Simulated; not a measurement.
# Simulated STM of Ni(110) with every third atom of each close-packed row removed, part 4 of 4

What would an STM show on Ni(110) with every third atom of each close-packed row removed at several biases?

Plane-wave DFT, PBE-D3(BJ), built-in PAW (the session's first sound run).

So far, work function, upper face (eV): step 2 (relaxation, PBE D3(BJ)) 4.46; step 3 (images and spectra, PBE D3(BJ)) 4.46; step 4 (another functional: hamiltonian.xc = "rpbe") 4.29; step 5 (another functional: hamiltonian.xc = "r2scan") 4.43.

### Step 6. A changed input

This step: plane-wave DFT, PBE-D3(BJ), built-in PAW; Tersoff-Hamann images.

A run with a changed input: it repeats the earlier run that gave the images with kpoints.mp_grid.grid from [18, 8, 1] to [4, 2, 1]; its output block differs too.

The input, input.yaml:

```yaml
crystal:
  lattice:
    - [3.52, 0.0, 0.0]
    - [0.0, 7.4670476093, 0.0]
    - [0.0, 0.0, 21.9780317396]
  atoms:
    - { symbol: Ni, position: [0.0, 1.7e-09, 0.3867498282], spin: 0.7 }
    - { symbol: Ni, position: [0.0, 0.3333333317, 0.3867498282], spin: 0.7 }
    - { symbol: Ni, position: [0.0, 0.6666666667, 0.3867498282], spin: 0.7 }
    - { symbol: Ni, position: [0.5, 0.1666666667, 0.4433749141], spin: 0.7 }
    - { symbol: Ni, position: [0.5, 0.5000000017, 0.4433749141], spin: 0.7 }
    - { symbol: Ni, position: [0.5, 0.8333333317, 0.4433749141], spin: 0.7 }
    - { symbol: Ni, position: [0.0, -0.0016370614, 0.4974990542], spin: 0.7 }
    - { symbol: Ni, position: [0.0, 0.3349703948, 0.4974990542], spin: 0.7 }
    - { symbol: Ni, position: [0.0, 0.6666666667, 0.5005356756], spin: 0.7 }
    - { symbol: Ni, position: [0.5, 0.1666666667, 0.5561528876], spin: 0.7 }
    - { symbol: Ni, position: [0.5, 0.5015453676, 0.5552853696], spin: 0.7 }
    - { symbol: Ni, position: [0.5, 0.8317879657, 0.5552853696], spin: 0.7 }
    - { symbol: Ni, position: [0.0, 0.0024470241, 0.6048822674], spin: 0.7 }
    - { symbol: Ni, position: [0.0, 0.3308863092, 0.6048822674], spin: 0.7 }
magnetization:
  spin_polarized: true
kpoints:
  mp_grid: { grid: [4, 2, 1] }
hamiltonian:
  xc: pbe
  dispersion: d3bj
scf:
  occupations: { method: fermi_dirac, width: 0.05 }
  convergence: { dr2_threshold: 1.0e-09 }
  n_extra_bands: 28
efield:
  axis: 3
  dipole_correction: true
  ramp_position: 0.97
  ramp_width: 0.06
output:
  band_densities: [{ e_range: [-1.0, 0] }, { e_range: [0, 1.0] }]
  write_potential: true
  write_density: true
  volumetric_format: npy
```

Run with:

```
dft run input.yaml --threads 4 --pin off --max-ram 12288MiB --backend cpu --events-out ev --progress --plain --runs-dir out
```

Numbers of over 12 decimals in the logs are rounded to 6 here.

What it wrote:

```text
[...]
Crystal: 14 atoms, lattice volume = 577.671 Å³
Basis set: ecut = 420 eV, 11319 PW (Γ)
Bands: 154, of which v1, the nominal top of the filled ones, is band 126 counted from 1 (125 counted from 0)
Symmetry: 4 space group operations
k-points: 6 of 8
[...]
Starting moments: Σ|m| = 9.8 μB on 14 of 14 sites
[...]
SCF iter   1: F=—  HF=-81738.545711 eV  |F-HF|=—  |Δ(HF+E_count)|=         —  Δρ=2.91e-2 (↑2.61e-2 ↓2.91e-2)  dr2=1.57e1  dr2_m=3.18e0  M=12.131 μB ∫|m|=12.640 μB  β_m=1.00  ethr=3.10e-3  p=0.000 e·Å  D=6.05e-7 V/Å  ΔV_dip=-0.00 eV  dr2_dipole=2.13e-4  V_vac-E_F(+/−)=6.95/6.95 eV  ⟨swp⟩=9.5  Hψ=9003  notcnv=0  defer=69
[...]
SCF iter  22: F=-81752.305854 eV  HF=-81752.305854 eV  |F-HF|=5.53e-10  |Δ(HF+E_count)|=  1.31e-10  Δρ=5.59e-8 (↑2.13e-8 ↓5.59e-8)  dr2=3.54e-11  dr2_m=3.39e-12  M=9.594 μB ∫|m|=10.982 μB  ethr=1.00e-12  p=0.004 e·Å  D=1.40e-3 V/Å  ΔV_dip=-0.03 eV  dr2_dipole=4.92e-12  V_vac-E_F(+/−)=4.45/4.48 eV  ⟨swp⟩=2.0  Hψ=4201  notcnv=0
SCF 1 converged in 22 iterations: F = -81752.305854 eV  dr2 = 3.54e-11
[...]
SCF converged after 22 iterations
[...]
Magnetization: 9.5942 μB (130.7971 up, 121.2029 down)
Absolute magnetization: 10.9920 μB (∫|ρ↑−ρ↓|, with the PAW one-centre terms)
[...]
Per-site moments (μB) at R_I (Å): [(0.775171, 1.004058), (0.775171, 1.004058), (0.797363, 1.026719), (0.658838, 1.018130), (0.653545, 1.013033), (0.653545, 1.013033), (0.708719, 0.973611), (0.708719, 0.973611), (0.663422, 1.015933), (0.653302, 0.988989), (0.695739, 1.002781), (0.695739, 1.002781), (0.820508, 0.973611), (0.820508, 0.973611)]
Free energy (F): -81752.305854 eV
[...]
Internal energy: -81752.106438 eV  (E = F + TS)
E sigma→0 (E₀):  -81752.206146 eV
Entropy (-TS):   -0.199415 eV (-14.244 meV/atom)
Fermi energy:    1.549125 eV
Dipole field:    D = 0.001400 V/Å  (p = 0.004469 e·Å, saw-weighted, corrected)
Work function:   Φ+ = 4.4529 eV   Φ− = 4.4837 eV
[...]
--- Band table (eV; the first three rows and the last of 12) ---
  k-point 0 ↑: bands = [... 122 lower, 0.8590, 0.8863, 0.8981, 0.9172, 0.9634, 0.9933, 0.9990, 1.0117, ... 24 higher]
  k-point 1 ↑: bands = [... 122 lower, 0.8396, 0.8673, 0.8779, 0.9435, 0.9583, 0.9708, 1.1195, 1.1252, ... 24 higher]
  k-point 2 ↑: bands = [... 122 lower, 0.7611, 0.7908, 0.8098, 0.8502, 0.9098, 0.9149, 0.9645, 1.0201, ... 24 higher]
  k-point 5 ↓: bands = [... 122 lower, 1.7077, 1.7497, 1.7515, 1.7860, 1.8005, 1.8576, 1.8612, 1.9580, ... 24 higher]
--- Band densities, each state counted as filled ---
  window                                       electrons  max residual (eV)  cut levels
  e_range: [-1, 0]                 16.500000 + 21.875000             3.0e-6           0
  e_range: [0, 1]                   2.500000 + 10.625000             4.7e-4           0
```

It took 72 s on 4 threads of Arm Neoverse V2, shared host; peak memory 2.3 GiB; 4.7 min of CPU time.

```
                                                 quantity  this run  earlier run  difference
                           work function, upper face (eV)     4.453        4.463      -0.010
                            dipole along the normal (e·Å)  0.004469     0.002433      0.0020
                                        total moment (μB)     9.594        10.06       -0.47
                             decay constant at -1 V (Å⁻¹)     1.173        1.173      8.9e-4
               corrugation at -1 V, setpoint from 3 Å (Å)    0.7689       0.7844      -0.016
corrugation at -1 V, setpoint from 3 Å, polarised tip (Å)    0.8305       0.8528      -0.022
                             decay constant at +1 V (Å⁻¹)     1.093        1.091      0.0015
               corrugation at +1 V, setpoint from 3 Å (Å)    0.7321       0.7354     -0.0033
```

What moves beyond 0.01 in its unit (for the dipole 0.5 % and 5e-5 e·Å, for corrugations under 0.1 Å a tenth of their size): dipole along the normal (+0.00204 e·Å), total moment (-0.465 μB), corrugation at -1 V, setpoint from 3 Å, polarised tip (-0.0222 Å), corrugation at -1 V, setpoint from 3 Å (-0.0155 Å) and work function, upper face (-0.0101 eV).

The change shows in the results, which are not taken further.

### Step 7. A changed input

Another changed input: it repeats the earlier run that gave the images with basis.ecutwfc to 400 eV and scf.convergence.dr2_threshold from 1e-09 to 1e-08; its output block differs too.

Changes to input.yaml since step 6:

```diff
@@ -23,3 +23,3 @@
 kpoints:
-  mp_grid: { grid: [4, 2, 1] }
+  mp_grid: { grid: [18, 8, 1] }
 hamiltonian:
@@ -29,3 +29,3 @@
   occupations: { method: fermi_dirac, width: 0.05 }
-  convergence: { dr2_threshold: 1.0e-09 }
+  convergence: { dr2_threshold: 1.0e-08 }
   n_extra_bands: 28
@@ -41 +41,3 @@
   volumetric_format: npy
+basis:
+  ecutwfc: "400 eV"
```

What it wrote:

```text
Warning: basis.ecutwfc = 400 eV is below the records' recommended 420 eV, and the density's cutoff is lower with it unless basis.ecutrho_ratio is high enough to keep the records' density cutoff: compare with a run at a higher cutoff
[...]
Crystal: 14 atoms, lattice volume = 577.671 Å³
Basis set: ecut = 400 eV, 10513 PW (Γ)
Bands: 154, of which v1, the nominal top of the filled ones, is band 126 counted from 1 (125 counted from 0)
Symmetry: 4 space group operations
k-points: 50 of 144
[...]
Starting moments: Σ|m| = 9.8 μB on 14 of 14 sites
[...]
SCF iter   1: F=—  HF=-81738.660706 eV  |F-HF|=—  |Δ(HF+E_count)|=         —  Δρ=3.05e-2 (↑2.68e-2 ↓3.05e-2)  dr2=1.54e1  dr2_m=3.51e0  M=12.447 μB ∫|m|=12.965 μB  β_m=1.00  ethr=3.10e-3  p=-0.000 e·Å  D=-7.68e-7 V/Å  ΔV_dip=0.00 eV  dr2_dipole=5.79e-5  V_vac-E_F(+/−)=6.95/6.95 eV  ⟨swp⟩=9.4  Hψ=76294  notcnv=0  defer=637
[...]
SCF iter  19: F=-81752.196548 eV  HF=-81752.196548 eV  |F-HF|=3.58e-9  |Δ(HF+E_count)|=  6.55e-10  Δρ=6.93e-7 (↑2.30e-7 ↓6.93e-7)  dr2=4.11e-9  dr2_m=3.88e-10  M=10.059 μB ∫|m|=11.370 μB  ethr=3.79e-12  p=0.002 e·Å  D=7.65e-4 V/Å  ΔV_dip=-0.02 eV  dr2_dipole=3.24e-10  V_vac-E_F(+/−)=4.46/4.48 eV  ⟨swp⟩=13.4  Hψ=66909  notcnv=0
SCF 1 converged in 19 iterations: F = -81752.196548 eV  dr2 = 4.11e-9
[...]
SCF converged after 19 iterations
Magnetization: 10.0587 μB (131.0293 up, 120.9707 down)
Absolute magnetization: 11.3799 μB (∫|ρ↑−ρ↓|, with the PAW one-centre terms)
[...]
Per-site moments (μB) at R_I (Å): [(0.788315, 1.004058), (0.788315, 1.004058), (0.813584, 1.026719), (0.704688, 1.018130), (0.700483, 1.013033), (0.700483, 1.013033), (0.738288, 0.973611), (0.738288, 0.973611), (0.720357, 1.015933), (0.673753, 0.988989), (0.730974, 1.002781), (0.730974, 1.002781), (0.834447, 0.973611), (0.834447, 0.973611)]
Free energy (F): -81752.196548 eV
[...]
Internal energy: -81751.973888 eV  (E = F + TS)
E sigma→0 (E₀):  -81752.085218 eV
Entropy (-TS):   -0.222660 eV (-15.904 meV/atom)
Fermi energy:    1.547399 eV
Dipole field:    D = 0.000779 V/Å  (p = 0.002487 e·Å, saw-weighted, corrected)
Work function:   Φ+ = 4.4630 eV   Φ− = 4.4801 eV
[...]
--- Band table (eV; the first three rows and the last of 100) ---
  k-point 0 ↑: bands = [... 122 lower, 0.8084, 0.8545, 0.8764, 0.8890, 0.9343, 0.9656, 0.9671, 0.9982, ... 24 higher]
  k-point 1 ↑: bands = [... 122 lower, 0.8113, 0.8579, 0.9032, 0.9144, 0.9511, 0.9709, 1.0484, 1.0807, ... 24 higher]
  k-point 2 ↑: bands = [... 122 lower, 0.8357, 0.8760, 0.8839, 0.8936, 0.9309, 0.9452, 1.0876, 1.0929, ... 24 higher]
  k-point 49 ↓: bands = [... 122 lower, 1.7042, 1.7510, 1.7570, 1.7962, 1.8025, 1.8597, 1.8682, 1.9664, ... 24 higher]
--- Band densities, each state counted as filled ---
  window                                       electrons  max residual (eV)  cut levels
  e_range: [-1, 0]                 16.118056 + 21.506944             5.9e-6           0
  e_range: [0, 1]                   2.222222 + 11.062500             4.8e-4           0
```

Elapsed: 11 min, on 4 threads; peak memory 7.9 GiB.

Numbers from this step:

```yaml
energy_at_zero_smearing: -81752.0852 eV
total_moment: 10.06 μB
work_function_upper_face: 4.463 eV
dipole_along_the_normal: 0.002487 e·Å
decay_constant_at_minus_1_v: 1.172 Å⁻¹
decay_constant_at_plus_1_v: 1.091 Å⁻¹
```

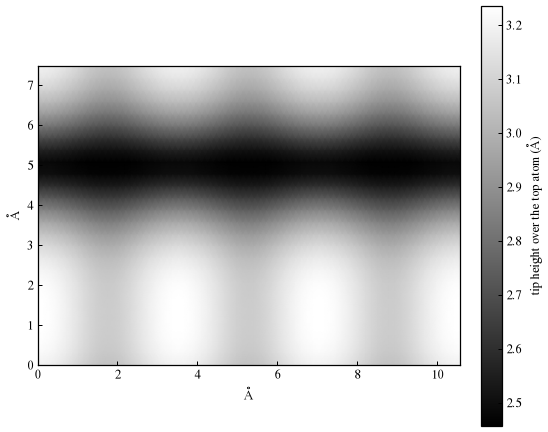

Tip height over the top atom over a1 and a2. Constant current at the density 2.082e-04 e/Å^3, sample bias -1 V. The cell is repeated, with its origin at the lower left corner.

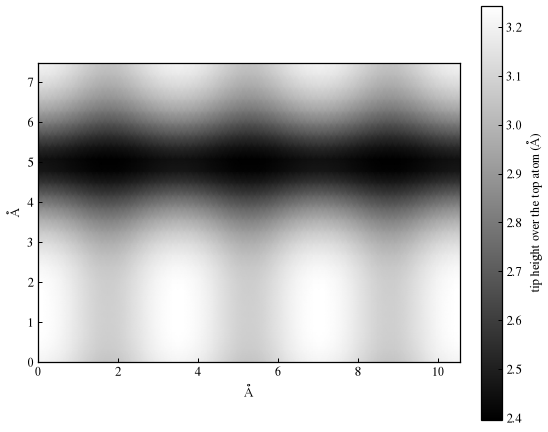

Tip height over the top atom over a1 and a2. Constant current at the density 2.202e-04 e/Å^3, sample bias -1 V, tip polarisation 0.4 along the up spin. The cell is repeated, with its origin at the lower left corner.

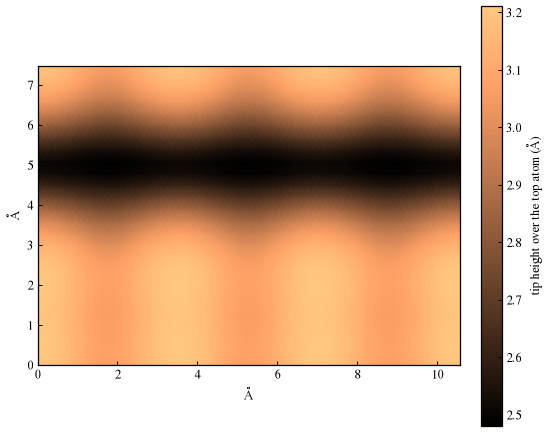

Tip height over the top atom over a1 and a2. Constant current at the density 2.771e-04 e/Å^3, sample bias +1 V. The cell is repeated, with its origin at the lower left corner.

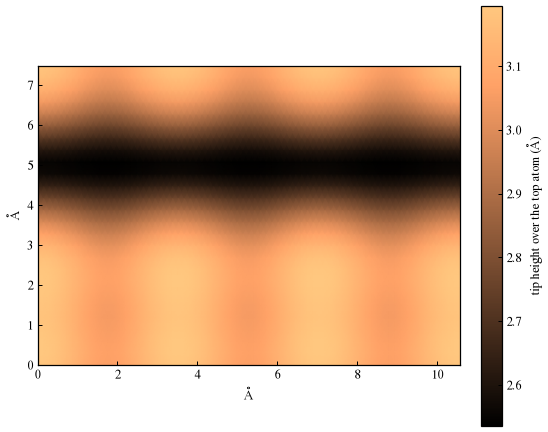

Tip height over the top atom over a1 and a2. Constant current at the density 2.367e-04 e/Å^3, sample bias +1 V, tip polarisation 0.4 along the up spin. The cell is repeated, with its origin at the lower left corner.

```
                                                 quantity  this run  earlier run  difference
                           work function, upper face (eV)     4.463        4.463     -2.2e-5
                            dipole along the normal (e·Å)  0.002487     0.002433      5.4e-5
                                        total moment (μB)     10.06        10.06     -6.9e-4
                             decay constant at -1 V (Å⁻¹)     1.172        1.173     -7.7e-5
               corrugation at -1 V, setpoint from 3 Å (Å)    0.7847       0.7844      3.1e-4
corrugation at -1 V, setpoint from 3 Å, polarised tip (Å)    0.8531       0.8528      3.0e-4
                             decay constant at +1 V (Å⁻¹)     1.091        1.091     -5.5e-5
               corrugation at +1 V, setpoint from 3 Å (Å)    0.7360       0.7354      5.8e-4
```

What moves beyond 0.01 in its unit (for the dipole 0.5 % and 5e-5 e·Å, for corrugations under 0.1 Å a tenth of their size): dipole along the normal (+5.42e-05 e·Å).

### Step 8. Summary of results

```json
{
 "work function": "4.46 eV",
 "filled states, sample bias -0.3 V, setpoint the mean density at 3 Å": "corrugation 0.89 Å, highest 1.2 Å off the nearest upper atom (Ni)",
 "filled states, sample bias -0.3 V, setpoint the mean density at 4.5 Å": "corrugation 0.64 Å, highest 1.2 Å off the nearest upper atom (Ni)",
 "filled states, sample bias -1 V, setpoint the mean density at 3 Å": "corrugation 0.78 Å, highest 1.2 Å off the nearest upper atom (Ni)",
 "filled states, sample bias -1 V, setpoint the mean density at 4.5 Å": "corrugation 0.53 Å, highest 1.2 Å off the nearest upper atom (Ni)",
 "filled states, sample bias -2 V, setpoint the mean density at 3 Å": "corrugation 0.71 Å, highest 1.2 Å off the nearest upper atom (Ni)",
 "filled states, sample bias -2 V, setpoint the mean density at 4.5 Å": "corrugation 0.50 Å, highest 1.2 Å off the nearest upper atom (Ni)",
 "empty states, sample bias +0.3 V, setpoint the mean density at 3 Å": "corrugation 0.72 Å, highest over Ni",
 "empty states, sample bias +0.3 V, setpoint the mean density at 4.5 Å": "corrugation 0.40 Å, highest 1.2 Å off the nearest upper atom (Ni)",
 "empty states, sample bias +1 V, setpoint the mean density at 3 Å": "corrugation 0.74 Å, highest over Ni",
 "empty states, sample bias +1 V, setpoint the mean density at 4.5 Å": "corrugation 0.47 Å, highest 1.2 Å off the nearest upper atom (Ni)",
 "empty states, sample bias +2 V, setpoint the mean density at 3 Å": "corrugation 0.92 Å, highest 1.2 Å off the nearest upper atom (Ni)",
 "empty states, sample bias +2 V, setpoint the mean density at 4.5 Å": "corrugation 0.58 Å, highest 1.2 Å off the nearest upper atom (Ni)"
}
```

What this shows: The bright spots lie over a site between the upper atoms in the filled states and over Ni or, by bias and height, over a site between the upper atoms in the empty states, with corrugations from 0.40 to 0.92 Å. Between 3 and 5 Å the density falls as exp(−2κz) with κ from 0.92 to 1.20 Å⁻¹, so the current drops by a factor of 6.3 to 11 per ångström. A spin-polarised tip changes the corrugation; over all biases run the largest change is from 0.72 to 0.64 Å. The Tersoff-Hamann model takes an s-wave tip and leaves out forces between tip and sample. The in-plane cell was held at the value typed in, not relaxed. The magnetic order is the one reached from the typed start; other orders were not compared.

[Logs are printed without paths, hosts, clocks, repeated set-up lines and the standing remarks that a program may print on its own settings, such as how far it seeks lower states.]

[Hosts, paths, dates, database ids (printed as entryN), source tags and the programs' standing remarks are cut or masked in the printed files.]
